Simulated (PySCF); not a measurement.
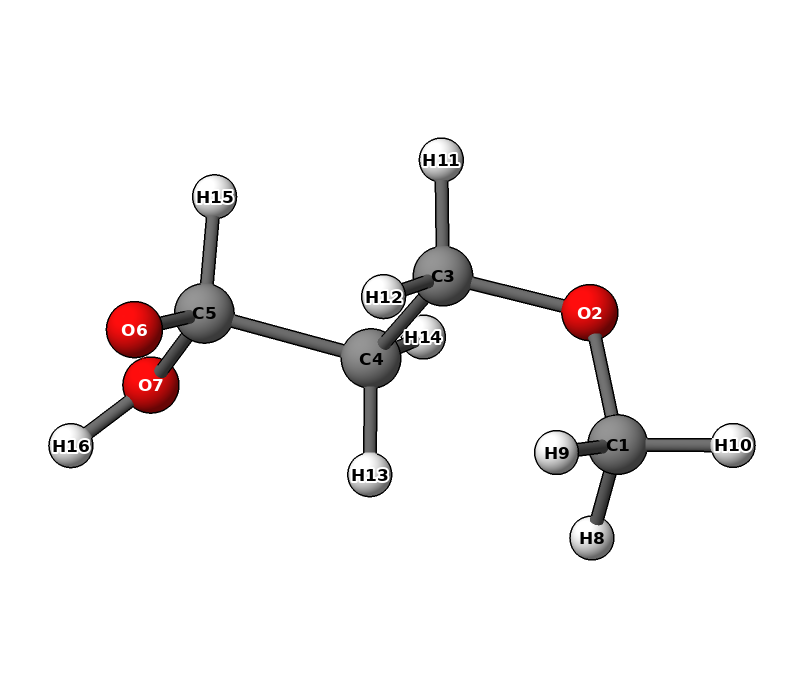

The questions are on Mulliken spin populations. The species is neutral and a spin doublet. Computed geometry: GFN2-xTB optimisation. No frequency run is at hand to confirm it as a minimum. Level of theory: UKS B3LYP, pcH-1 on C H O, non-relativistic (PySCF 2.14.0).

Give the Mulliken spin populations atom by atom.

```json
{"atom": "C1", "value (e)": "0.00"}
{"atom": "O2", "value (e)": "0.02"}
{"atom": "C3", "value (e)": "0.00"}
{"atom": "C4", "value (e)": "0.18"}
{"atom": "C5", "value (e)": "−0.06"}
{"atom": "O6", "value (e)": "0.67"}
{"atom": "O7", "value (e)": "0.04"}
{"atom": "H8", "value (e)": "0.00"}
{"atom": "H9", "value (e)": "0.00"}
{"atom": "H10", "value (e)": "0.00"}
{"atom": "H11", "value (e)": "0.00"}
{"atom": "H12", "value (e)": "0.00"}
{"atom": "H13", "value (e)": "0.01"}
{"atom": "H14", "value (e)": "0.00"}
{"atom": "H15", "value (e)": "0.15"}
{"atom": "H16", "value (e)": "0.00"}
```

Mulliken values depend strongly on the basis set.

Cost: the PySCF run behind this (16 atoms in its input) needed 54 s of wall time on one thread (processor not recorded).
